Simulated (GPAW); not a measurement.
# TiSi2As4 monolayer: dipole along the normal against field, fitted and tested on a withheld row

System: TiSi2As4 monolayer, 4 As, 2 Si and 1 Ti in the cell. Cell as run: a = 3.708, b = 3.708, c = 23.899 Å, angles 90.0, 90.0, 120.0°, 7 atoms. From the study “Screening of a field by TiSi2As4 monolayer”.

Method: GPAW, PAW setups; layer in a repeated cell with vacuum, relaxation of atoms and in-plane cell; induced dipole against applied field (GPAW 26.7.0). Settings shared by all rows: cutoff 400 eV. The runs had no spin polarisation, so a magnetic state, which thin layers of d-metal atoms can have, wasn't tested. The layer's cell and atoms come from the relaxation; spin-orbit coupling and temperature are left out.

The table, with one value held back:

```
field (V/Å)  dipole along the normal (e·Å)
       -0.2                        -0.1582
       -0.1                              ?
      -0.05                        -0.0396
          0                         0.0004
       0.05                         0.0395
        0.1                         0.0791
        0.2                         0.1582
        0.3                         0.2373
```

What dipole along the normal should the row at field = -0.1 V/Å hold? Fit a suitable law to the other rows.

**Law.** In a weak field the induced dipole is proportional to the field, so the points should lie on a straight line whose intercept is the permanent dipole. In symbols, p = c0 + c1 F, with dipole along the normal in e·Å.

**Fit.** Least squares on 7 rows: the means are 0.0571429 for F and 0.0452429 for the value; the sums about the means are Sxx = 0.162143 and Sxy = 0.128238. So c1 = Sxy/Sxx = 0.790894 and c0 = 0.0452429 − c1 × 0.0571429 = 4.8899e-5.

```
field (V/Å)  computed       fit  computed − fit
       -0.2   -0.1582  -0.15813        -0.00007
      -0.05   -0.0396  -0.03950        -0.00010
          0    0.0004   0.00005         0.00035
       0.05    0.0395   0.03959        -0.00009
        0.1    0.0791   0.07914        -0.00004
        0.2    0.1582   0.15823        -0.00003
        0.3    0.2373   0.23732        -0.00002
```

The slope, 0.791 e Å²/V, is the response of the cell; times 14.40 eV Å it is a polarisability volume α of 11.4 Å³. Over the cell's area of 11.91 Å², 4πα/A = 12 Å, which in a slab model is d (1 − 1/ε).

**Prediction.** At field = -0.1 V/Å the law predicts -0.07904 e·Å. The computed value is -0.0791 e·Å, within one unit of its last digit of the prediction. The row lies between fitted rows, so this is an interpolation. The miss is of the size of the rounding of the printed values.

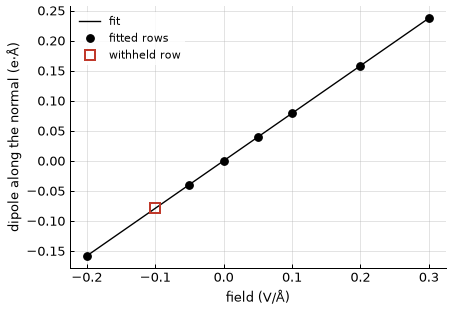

The rows, the fitted law and the withheld row.

Wall times in the study that this comes from, which may hold more runs than are used here (GPAW, whole script, PBE, TiSi2As4, 7 atoms, k-mesh 9×9, cutoff 400 eV): 8 runs, 55 s to 3.3 min each, on 1 thread of Intel Xeon Platinum 8581C at 2.10GHz (Emerald Rapids), shared host.

[Logs are printed without paths, hosts, clocks, repeated set-up lines and the standing remarks that a program may print on its own settings, such as how far it seeks lower states.]

[Hosts, paths, dates, database ids (printed as entryN), source tags and the programs' standing remarks are cut or masked in the printed files.]
